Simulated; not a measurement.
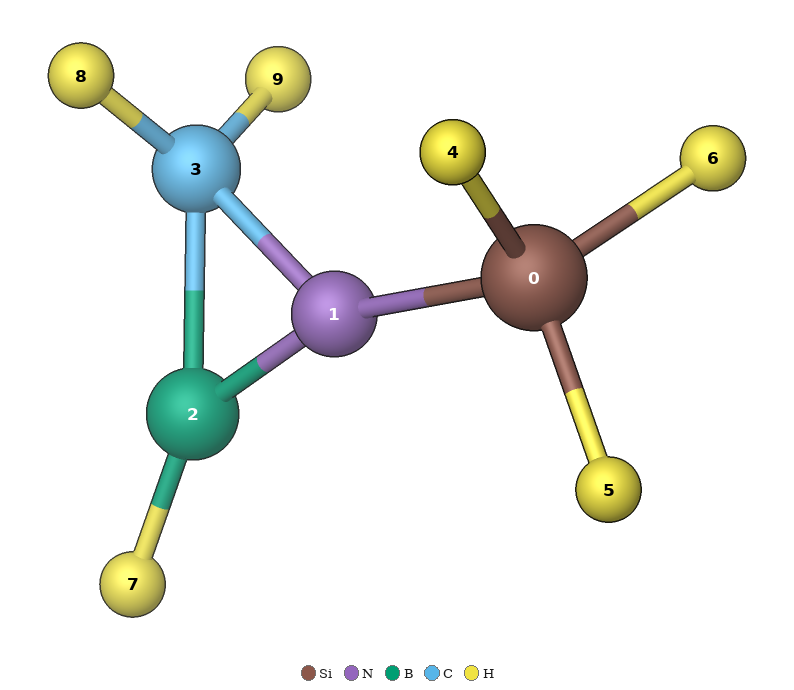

Starting geometry of the run. Atoms are numbered from 0, in the order of the input.

Input:

```yaml
crystal:
  periodic: [false, false, false]
  atoms:
    - {symbol: Si, position_ang: [0.301781, 1.464771, 0.412681]}
    - {symbol: N, position_ang: [-0.174916, -0.169920, 0.181862]}
    - {symbol: B, position_ang: [-0.774064, -1.369914, 0.401887]}
    - {symbol: C, position_ang: [0.099723, -1.218138, -0.853983]}
    - {symbol: H, position_ang: [-0.138516, 2.286047, -0.745269]}
    - {symbol: H, position_ang: [-0.322356, 1.967886, 1.661218]}
    - {symbol: H, position_ang: [1.782455, 1.548514, 0.512203]}
    - {symbol: H, position_ang: [-1.482242, -1.942198, 1.157414]}
    - {symbol: H, position_ang: [-0.332533, -1.032152, -1.835881]}
    - {symbol: H, position_ang: [1.123867, -1.586197, -0.889329]}
basis:
  gaussian: {orbitals: "6-31G*"}
hamiltonian: {xc: {name: revPBE}, dispersion: d3bj}
md: {timestep: 1 fs, n_steps: 50, ensemble: nve, temperature: 1500, initial_velocities: maxwell_boltzmann, seed: 226}
```

It was started with:

```sh
dft run in.yaml --threads 2 --pin off --events-out ev --progress --plain --max-ram 4352MiB
```

Output (its end):

```
mean field -11174.22453010 eV, -410.6451773199 hartree, gradient 3.4e-5 eV, S^2 0.000000; 1 other end points of the search recorded, 0 dependent functions left out
the calculation of the forces begins
reference -11174.22457050 eV, -410.6451788045 hartree; 19, 19 occupied and 57, 57 virtual orbitals, 958 factors
md step    50: t =    50.00 fs  T =   739.2 K  F+E_penalty+E_count = -11174.69276317 eV  E_kin = 0.764416 eV  conserved = -11173.92834731 eV  (26 SCF iters, 5 dispersion substeps)
Total energy: -11174.69280357 eV, -410.6623860522 hartree
Atom 0 at     0.308855     1.447593     0.398109 Å, force     0.562137    -1.454753     2.132810 eV/Å
Atom 1 at    -0.137820    -0.227710     0.223169 Å, force     1.030143     3.691407     1.659993 eV/Å
Atom 2 at    -0.689531    -1.409602     0.471350 Å, force    -0.935780    -2.565642    -0.292584 eV/Å
Atom 3 at    -0.001713    -1.090748    -0.885600 Å, force    -1.733138    -1.601852    -3.734159 eV/Å
Atom 4 at     0.672386     1.934732    -0.812344 Å, force     1.096271     0.972774    -3.214099 eV/Å
Atom 5 at    -0.790669     2.219191     0.752244 Å, force    -2.044841     1.258272     0.907752 eV/Å
Atom 6 at     1.404712     1.742160     1.349440 Å, force     0.300526    -0.193801     0.338010 eV/Å
Atom 7 at    -1.357777    -2.156069     1.107718 Å, force     0.016748     0.156497     0.457737 eV/Å
Atom 8 at    -0.670616    -0.875117    -1.832695 Å, force     0.914022    -0.113828     1.474786 eV/Å
Atom 9 at     0.962198    -1.433651    -1.240183 Å, force     0.793910    -0.149074     0.269754 eV/Å
Dipole moment:     0.061043     0.122933     0.027579 e Å
```

The calculation finished and met its thresholds.

The run behind this (10 atoms in its input) took 33 s on 2 threads of Intel Xeon 6975P-C. The host was shared, so the time is rough. The program was a development build.
